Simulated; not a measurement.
# Vanadium, beta-Sn type under r²SCAN: structure, energy and stiffness, part 2 of 2

Aim: take vanadium in the beta-Sn type structure, relax it, solve it on a dense k-mesh, switch on spin-orbit coupling, then scale the cell to 7 volumes from 88 to 112 % of the relaxed one and try a fit of the equation of state. The k-meshes are 14×14×9 for the relaxation; 24×24×12 for the dense run; 15×15×7 for spin-orbit coupling; 17×17×8 for the volumes.

DFT, r2SCAN, plane waves (500 eV) with PAW, scalar-relativistic.

**3. The energy on a finer k-mesh**

The input, input.yaml:

```yaml
crystal:
  lattice:
    - [-1.7626496099, 1.7625871568, 1.2099097556]
    - [1.7625871568, -1.7626496099, 1.2099097556]
    - [3.1518289317, 3.1518289317, -1.2100241386]
  atoms:
    - { symbol: V, position: [0.9999495862, 5.04138e-05, 0.0] }
    - { symbol: V, position: [0.7500504138, 0.2499495862, 0.5] }
hamiltonian:
  xc: r2scan
  pseudopotentials:
    kind: paw
    paw:
      V: "pseudopotentials/V.paw"
basis:
  ecutwfc: 500
  fft_grid_basis: typed
kpoints:
  mp_grid: { grid: [24, 24, 12], shift: [0, 0, 0] }
magnetization:
  spin_polarized: false
scf:
  occupations: { method: fermi_dirac, width: 0.1 }
output:
  write_density: true
  write_potential: true
  elf: true
  volumetric_format: npy
```

Launch:

```
> dft run input.yaml --threads 1 --pin off --max-ram 3584MiB --backend cpu --events-out ev --progress --plain --runs-dir out
```

Output, cut to the lines that bear on the results:

```text
[...]
Pseudopotentials: kind: paw
Pseudopotential: V, paw, valence charge 13, recommended cutoff 500 eV (meta_gga), <dir>
Functional definition: r2SCAN
[...]
Crystal: 2 atoms, lattice volume = 26.886 Å³
Basis set: ecut = 500 eV, 677 PW (Γ), exchange–correlation on 96×96×144 points (64 copies of the dense FFT grid, shifted against one another)
[...]
SCF converged after 6 iterations
Free energy (F): -5833.980175 eV
[...]
E sigma→0 (E₀):  -5833.939299 eV
Entropy (-TS):   -0.081753 eV (-40.876 meV/atom)
Fermi energy:    16.671019 eV
[...]
--- Band table (eV; the first three rows and the last of 1814) ---
  k-point 0: bands = ["-49.8178", "-49.6466", "-22.8950", "-22.2041", "-22.0309", "-22.0086", "-21.7019", "-21.7000", "9.4728", "13.1850", "15.8228", "15.8602", "17.1658", "17.4509", "17.4875", "18.7485", "18.7523"]
[...]
```

It took 2.1 min on 1 thread of Intel Xeon Platinum 8259CL at 2.50GHz (Skylake/Cascade Lake), shared host; peak memory 1.3 GiB.

Axes a, b and c in the maps are those of this run's conventional cell (a, b, c = 2.420, 4.985, 8.915 Å).

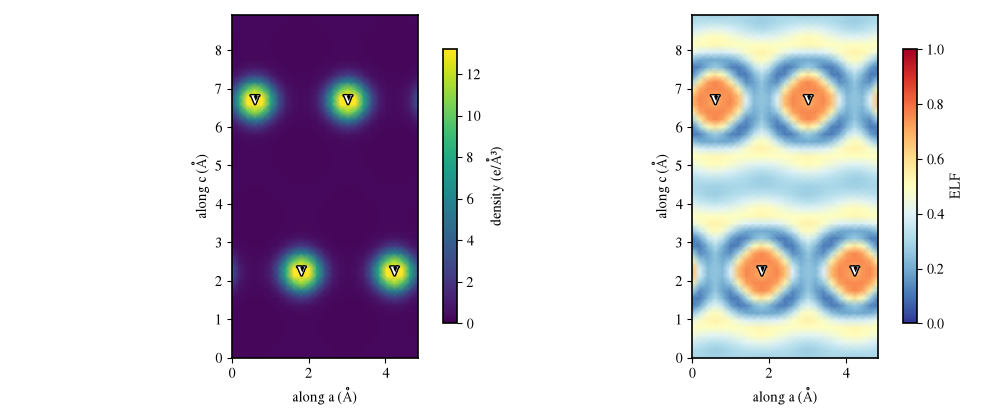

Density (left) and ELF (right) in a lattice plane of the grid's cell (edges 2.42 and 8.91 Å, at 0.250 of the third edge), which holds V. Only atoms in the plane are labelled; the density scale stops at 13.19 e/Å³. Both are smooth fields of the valence electrons: close to the nuclei they are not physical.

Outside the cores ELF peaks at 0.58 between the atoms, 1.6 Å from V.

**4. A two-component run at the same geometry**

Edit input.yaml of step 3 so:

```diff
@@ -11,3 +11,3 @@
   pseudopotentials:
-    kind: paw
+    kind: paw_fr
     paw:
@@ -18,11 +18,7 @@
 kpoints:
-  mp_grid: { grid: [24, 24, 12], shift: [0, 0, 0] }
+  mp_grid: { grid: [15, 15, 7], shift: [0, 0, 0] }
 magnetization:
-  spin_polarized: false
+  noncollinear: true
+  spin_orbit: true
 scf:
   occupations: { method: fermi_dirac, width: 0.1 }
-output:
-  write_density: true
-  write_potential: true
-  elf: true
-  volumetric_format: npy
```

Launch:

```
> dft run input.yaml --threads 1 --pin off --max-ram 3584MiB --backend cpu --events-out ev --progress --plain --runs-dir out
```

Output, cut to the lines that bear on the results:

```text
[...]
Pseudopotentials: kind: paw_fr
Pseudopotential: V, paw_fr, valence charge 13, recommended cutoff 500 eV (meta_gga), <dir>
Functional definition: r2SCAN
[...]
non-collinear run that drives no moment, with spin-orbit: no starting moment large enough to seed its density (crystal.atoms[].spin), no starting occupations that ask for one, no magnetisation constraint and no magnetic field, so the semilocal B_xc is pinned to zero
[...]
SCF converged after 8 iterations
Magnetization: |M| = 0.0000 μB,  M = (+0.0000, +0.0000, +0.0000) μB
Absolute magnetization: 0.0000 μB (∫|m|)
  site 0: m = (+0.0000, +0.0000, +0.0000) μB, |m| = 0.0000 μB  (R = 1.00 Å)
  site 1: m = (+0.0000, +0.0000, +0.0000) μB, |m| = 0.0000 μB  (R = 1.00 Å)
Free energy (F): -5832.217972 eV
[...]
E sigma→0 (E₀):  -5832.177943 eV
Entropy (-TS):   -0.080057 eV (-40.029 meV/atom)
Fermi energy:    16.670140 eV
[...]
```

It took 2.8 min on 1 thread of Intel Xeon Platinum 8259CL at 2.50GHz (Skylake/Cascade Lake), shared host; peak memory 1.1 GiB.

With and without spin-orbit coupling:

```
                          scalar-relativistic      with spin-orbit coupling
         k-mesh                      24×24×12                       15×15×7
gap on the mesh  none (levels filled in part)  none (levels filled in part)
```

The meshes differ, so small differences between the columns need not come from spin-orbit coupling.

**5. At 88 % of the relaxed volume**

The input, input.yaml:

```yaml
crystal:
  lattice:
    - [-1.6891188684, 1.6890590205, 1.1594371256]
    - [1.6890590205, -1.6891188684, 1.1594371256]
    - [3.0203471459, 3.0203471459, -1.1595467371]
  atoms:
    - { symbol: V, position: [0.9999495862, 5.04138e-05, 0.0] }
    - { symbol: V, position: [0.7500504138, 0.2499495862, 0.5] }
hamiltonian:
  xc: r2scan
  pseudopotentials:
    kind: paw
    paw:
      V: "pseudopotentials/V.paw"
basis:
  ecutwfc: 500
  fft_grid_basis: typed
kpoints:
  mp_grid: { grid: [17, 17, 8], shift: [0, 0, 0] }
magnetization:
  spin_polarized: false
scf:
  occupations: { method: fermi_dirac, width: 0.1 }
  lower_state_search: "off"
output:
  stress: true
  write_density: true
  write_potential: true
  elf: true
  volumetric_format: npy
```

Launch:

```
> dft run input.yaml --threads 1 --pin off --max-ram 3584MiB --backend cpu --events-out ev --progress --plain --runs-dir out
```

Output, cut to the lines that bear on the results:

```text
[...]
Pseudopotentials: kind: paw
Pseudopotential: V, paw, valence charge 13, recommended cutoff 500 eV (meta_gga), <dir>
Functional definition: r2SCAN
[...]
Crystal: 2 atoms, lattice volume = 23.660 Å³
Basis set: ecut = 500 eV, 591 PW (Γ), exchange–correlation on 80×80×144 points (64 copies of the dense FFT grid, shifted against one another)
[...]
--- Stress (GPa, compression-positive) ---
       30.297403      -0.291172       0.012360
       -0.291172      30.297403       0.012360
        0.012360       0.012360      30.201301
  P = ⅓ Tr σ = 30.2654 GPa (302.654 kbar)
--- Band table (eV; the first three rows and the last of 621) ---
  k-point 0: bands = ["-47.0842", "-46.8025", "-20.3415", "-19.3003", "-19.0482", "-19.0227", "-18.6484", "-18.6459", "11.8649", "15.4026", "18.2942", "18.3359", "20.1421", "20.1935", "20.2364", "21.6459", "21.6593"]
[...]
```

It took 57 s on 1 thread of Intel Xeon Platinum 8259CL at 2.50GHz (Skylake/Cascade Lake), shared host; peak memory 0.76 GiB.

**6. At 92 % of the relaxed volume**

Edit input.yaml of step 5 so:

```diff
@@ -2,5 +2,5 @@
   lattice:
-    - [-1.6891188684, 1.6890590205, 1.1594371256]
-    - [1.6890590205, -1.6891188684, 1.1594371256]
-    - [3.0203471459, 3.0203471459, -1.1595467371]
+    - [-1.7143333151, 1.7142725739, 1.176744709]
+    - [1.7142725739, -1.7143333151, 1.176744709]
+    - [3.0654336012, 3.0654336012, -1.1768559567]
   atoms:
@@ -26,5 +26 @@
   stress: true
-  write_density: true
-  write_potential: true
-  elf: true
-  volumetric_format: npy
```

Launch:

```
> dft run input.yaml --threads 1 --pin off --max-ram 3584MiB --backend cpu --events-out ev --progress --plain --runs-dir out
```

Output, cut to the lines that bear on the results:

```text
[...]
Pseudopotentials: kind: paw
Pseudopotential: V, paw, valence charge 13, recommended cutoff 500 eV (meta_gga), <dir>
Functional definition: r2SCAN
[...]
Crystal: 2 atoms, lattice volume = 24.735 Å³
Basis set: ecut = 500 eV, 619 PW (Γ), exchange–correlation on 80×80×144 points (64 copies of the dense FFT grid, shifted against one another)
[...]
SCF converged after 6 iterations
Free energy (F): -5833.866173 eV
[...]
E sigma→0 (E₀):  -5833.829278 eV
Entropy (-TS):   -0.073791 eV (-36.895 meV/atom)
Fermi energy:    18.370846 eV
[...]
--- Stress (GPa, compression-positive) ---
       18.211951      -0.146195       0.008080
       -0.146195      18.211951       0.008080
        0.008079       0.008079      18.129114
  P = ⅓ Tr σ = 18.1843 GPa (181.843 kbar)
```

It took 38 s on 1 thread of Intel Xeon Platinum 8259CL at 2.50GHz (Skylake/Cascade Lake), shared host; peak memory 0.78 GiB.

**7. At 96 % of the relaxed volume**

Edit input.yaml of step 6 so:

```diff
@@ -2,5 +2,5 @@
   lattice:
-    - [-1.7143333151, 1.7142725739, 1.176744709]
-    - [1.7142725739, -1.7143333151, 1.176744709]
-    - [3.0654336012, 3.0654336012, -1.1768559567]
+    - [-1.7388271003, 1.7387654912, 1.1935576192]
+    - [1.7387654912, -1.7388271003, 1.1935576192]
+    - [3.1092314271, 3.1092314271, -1.1936704564]
   atoms:
```

Launch:

```
> dft run input.yaml --threads 1 --pin off --max-ram 3584MiB --backend cpu --events-out ev --progress --plain --runs-dir out
```

Output, cut to the lines that bear on the results:

```text
[...]
Pseudopotentials: kind: paw
Pseudopotential: V, paw, valence charge 13, recommended cutoff 500 eV (meta_gga), <dir>
Functional definition: r2SCAN
[...]
Crystal: 2 atoms, lattice volume = 25.811 Å³
Basis set: ecut = 500 eV, 645 PW (Γ), exchange–correlation on 80×80×144 points (64 copies of the dense FFT grid, shifted against one another)
[...]
SCF converged after 6 iterations
Free energy (F): -5833.953721 eV
[...]
E sigma→0 (E₀):  -5833.914885 eV
Entropy (-TS):   -0.077672 eV (-38.836 meV/atom)
Fermi energy:    17.486429 eV
[...]
--- Stress (GPa, compression-positive) ---
        8.219897      -0.004826       0.005359
       -0.004826       8.219897       0.005359
        0.005359       0.005359       8.216988
  P = ⅓ Tr σ = 8.2189 GPa (82.189 kbar)
```

Wall time 37 s (1 thread of Intel Xeon Platinum 8259CL at 2.50GHz (Skylake/Cascade Lake), shared host); peak memory 0.8 GiB.

**8. At 100 % of the relaxed volume**

Edit input.yaml of step 7 so:

```diff
@@ -2,5 +2,5 @@
   lattice:
-    - [-1.7388271003, 1.7387654912, 1.1935576192]
-    - [1.7387654912, -1.7388271003, 1.1935576192]
-    - [3.1092314271, 3.1092314271, -1.1936704564]
+    - [-1.7626496099, 1.7625871568, 1.2099097556]
+    - [1.7625871568, -1.7626496099, 1.2099097556]
+    - [3.1518289317, 3.1518289317, -1.2100241386]
   atoms:
```

Launch:

```
> dft run input.yaml --threads 1 --pin off --max-ram 3584MiB --backend cpu --events-out ev --progress --plain --runs-dir out
```

Output, cut to the lines that bear on the results:

```text
[...]
Pseudopotentials: kind: paw
Pseudopotential: V, paw, valence charge 13, recommended cutoff 500 eV (meta_gga), <dir>
Functional definition: r2SCAN
[...]
Crystal: 2 atoms, lattice volume = 26.886 Å³
Basis set: ecut = 500 eV, 677 PW (Γ), exchange–correlation on 96×96×144 points (64 copies of the dense FFT grid, shifted against one another)
[...]
SCF converged after 6 iterations
Free energy (F): -5833.980393 eV
[...]
E sigma→0 (E₀):  -5833.939629 eV
Entropy (-TS):   -0.081527 eV (-40.764 meV/atom)
Fermi energy:    16.670908 eV
[...]
--- Stress (GPa, compression-positive) ---
       -0.043056       0.128056       0.003467
        0.128056      -0.043056       0.003467
        0.003467       0.003467       0.057386
  P = ⅓ Tr σ = -0.0096 GPa (-0.096 kbar)
```

Wall time 43 s (1 thread of Intel Xeon Platinum 8259CL at 2.50GHz (Skylake/Cascade Lake), shared host); peak memory 0.81 GiB.

**9. At 104 % of the relaxed volume**

Edit input.yaml of step 8 so:

```diff
@@ -2,5 +2,5 @@
   lattice:
-    - [-1.7626496099, 1.7625871568, 1.2099097556]
-    - [1.7625871568, -1.7626496099, 1.2099097556]
-    - [3.1518289317, 3.1518289317, -1.2100241386]
+    - [-1.7858450279, 1.7857817529, 1.2258314466]
+    - [1.7857817529, -1.7858450279, 1.2258314466]
+    - [3.1933051214, 3.1933051214, -1.2259473349]
   atoms:
```

Launch:

```
> dft run input.yaml --threads 1 --pin off --max-ram 3584MiB --backend cpu --events-out ev --progress --plain --runs-dir out
```

Output, cut to the lines that bear on the results:

```text
[...]
Pseudopotentials: kind: paw
Pseudopotential: V, paw, valence charge 13, recommended cutoff 500 eV (meta_gga), <dir>
Functional definition: r2SCAN
[...]
Crystal: 2 atoms, lattice volume = 27.962 Å³
Basis set: ecut = 500 eV, 713 PW (Γ), exchange–correlation on 96×96×144 points (64 copies of the dense FFT grid, shifted against one another)
[...]
SCF converged after 6 iterations
Free energy (F): -5833.956797 eV
[...]
E sigma→0 (E₀):  -5833.914080 eV
Entropy (-TS):   -0.085434 eV (-42.717 meV/atom)
Fermi energy:    15.916377 eV
[...]
--- Stress (GPa, compression-positive) ---
       -6.868333       0.242719       0.002067
        0.242719      -6.868333       0.002067
        0.002066       0.002066      -6.673675
  P = ⅓ Tr σ = -6.8034 GPa (-68.034 kbar)
```

Wall time 55 s (1 thread of Intel Xeon Platinum 8259CL at 2.50GHz (Skylake/Cascade Lake), shared host); peak memory 0.82 GiB.

**10. At 108 % of the relaxed volume**

Edit input.yaml of step 9 so:

```diff
@@ -2,5 +2,5 @@
   lattice:
-    - [-1.7858450279, 1.7857817529, 1.2258314466]
-    - [1.7857817529, -1.7858450279, 1.2258314466]
-    - [3.1933051214, 3.1933051214, -1.2259473349]
+    - [-1.8084530612, 1.8083889852, 1.2413499478]
+    - [1.8083889852, -1.8084530612, 1.2413499478]
+    - [3.2337309968, 3.2337309968, -1.2414673032]
   atoms:
```

Launch:

```
> dft run input.yaml --threads 1 --pin off --max-ram 3584MiB --backend cpu --events-out ev --progress --plain --runs-dir out
```

Output, cut to the lines that bear on the results:

```text
[...]
Pseudopotentials: kind: paw
Pseudopotential: V, paw, valence charge 13, recommended cutoff 500 eV (meta_gga), <dir>
Functional definition: r2SCAN
[...]
Crystal: 2 atoms, lattice volume = 29.037 Å³
Basis set: ecut = 500 eV, 745 PW (Γ), exchange–correlation on 96×96×144 points (64 copies of the dense FFT grid, shifted against one another)
[...]
SCF converged after 6 iterations
Free energy (F): -5833.891715 eV
[...]
E sigma→0 (E₀):  -5833.847005 eV
Entropy (-TS):   -0.089420 eV (-44.710 meV/atom)
Fermi energy:    15.216083 eV
[...]
--- Stress (GPa, compression-positive) ---
      -12.495482       0.332949       0.001031
        0.332949     -12.495482       0.001031
        0.001030       0.001030     -12.231102
  P = ⅓ Tr σ = -12.4074 GPa (-124.074 kbar)
```

Run time: 49 s. Hardware: 1 thread of Intel Xeon Platinum 8259CL at 2.50GHz (Skylake/Cascade Lake), shared host; peak memory 0.84 GiB.

**11. At 112 % of the relaxed volume**

Edit input.yaml of step 10 so:

```diff
@@ -2,5 +2,5 @@
   lattice:
-    - [-1.8084530612, 1.8083889852, 1.2413499478]
-    - [1.8083889852, -1.8084530612, 1.2413499478]
-    - [3.2337309968, 3.2337309968, -1.2414673032]
+    - [-1.8305095406, 1.8304446831, 1.2564898539]
+    - [1.8304446831, -1.8305095406, 1.2564898539]
+    - [3.2731706276, 3.2731706276, -1.2566086406]
   atoms:
```

Launch:

```
> dft run input.yaml --threads 1 --pin off --max-ram 3584MiB --backend cpu --events-out ev --progress --plain --runs-dir out
```

Output, cut to the lines that bear on the results:

```text
[...]
Pseudopotentials: kind: paw
Pseudopotential: V, paw, valence charge 13, recommended cutoff 500 eV (meta_gga), <dir>
Functional definition: r2SCAN
[...]
Crystal: 2 atoms, lattice volume = 30.113 Å³
Basis set: ecut = 500 eV, 781 PW (Γ), exchange–correlation on 96×96×144 points (64 copies of the dense FFT grid, shifted against one another)
[...]
SCF converged after 7 iterations
Free energy (F): -5833.792441 eV
[...]
E sigma→0 (E₀):  -5833.745701 eV
Entropy (-TS):   -0.093481 eV (-46.740 meV/atom)
Fermi energy:    14.564196 eV
[...]
--- Stress (GPa, compression-positive) ---
      -17.123318       0.398362       0.000285
        0.398362     -17.123318       0.000285
        0.000285       0.000285     -16.817488
  P = ⅓ Tr σ = -17.0214 GPa (-170.214 kbar)
```

Run time: 48 s. Hardware: 1 thread of Intel Xeon Platinum 8259CL at 2.50GHz (Skylake/Cascade Lake), shared host; peak memory 0.86 GiB.

**12. Energy and pressure against volume**

All volumes keep the relaxed shape and fractional coordinates.

```
V (Å³/atom)  E − E₀ (meV/atom)  P from the stress (GPa)  P from the fit (GPa)
     11.830              134.8                    30.27                 30.00
     12.368               55.2                    18.18                 17.89
     12.905               12.4                     8.22                  7.92
     13.443                0.0                    -0.01                 -0.30
     13.981               12.8                    -6.80                 -7.09
     14.519               46.3                   -12.41                -12.71
     15.056               97.0                   -17.02                -17.36
```

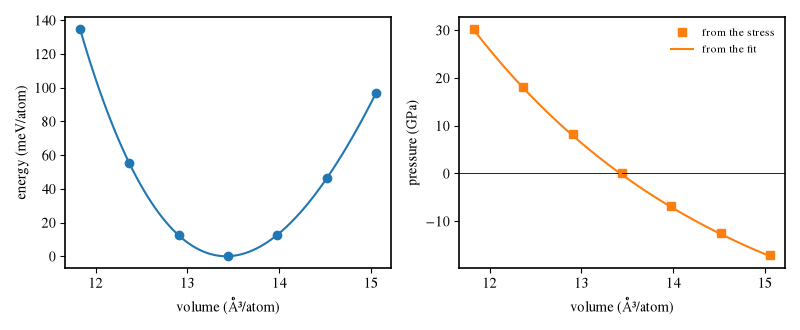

Energy and pressure against volume; the lines are the Birch-Murnaghan fit.

Fit (Birch-Murnaghan, third order): V₀ = 13.422 Å³/atom, B₀ = 188 GPa, B₀′ = 3.8, largest residual 0.03 meV/atom.

Fit and stress differ a little: one follows E(σ → 0), the other the smeared free energy.

**13. What came out**

What follows sums up all 2 parts.

| quantity | value |
| --- | --- |
| space group (spins left aside) | Fddd (No. 70) |
| conventional cell | a = 2.420 Å, b = 4.985 Å, c = 8.915 Å |
| volume | 13.443 Å³/atom |
| shortest distance | 2.420 Å |
| gap on the mesh | none (levels filled in part) |
| relative to bcc | +96 meV/atom |
| highest ELF outside the cores | 0.58, 1.60 Å from the nearest atom |
| V₀, B₀, B₀′ | 13.422 Å³/atom, 188 GPa, 3.8 |

In words: From the guessed start the volume shrank by 7.4 % in 20 steps. The cell has left its prototype: it ends as Fddd. What follows belongs to that structure, not to the type named at the start. The mesh has less symmetry than the lattice, which may have let the distortion in. Against the reference form of vanadium (bcc, computed apart with the same settings) it stands 96 meV/atom higher. Levels at the Fermi energy are filled in part, as in a metal. The total energy of the spin-orbit run lies +0.88 eV/atom from the scalar one, but the two kinds of run don't share a zero of energy: only differences within one kind count. B₀ comes out at 188 GPa; letting shape and positions relax at each volume could only lower it.
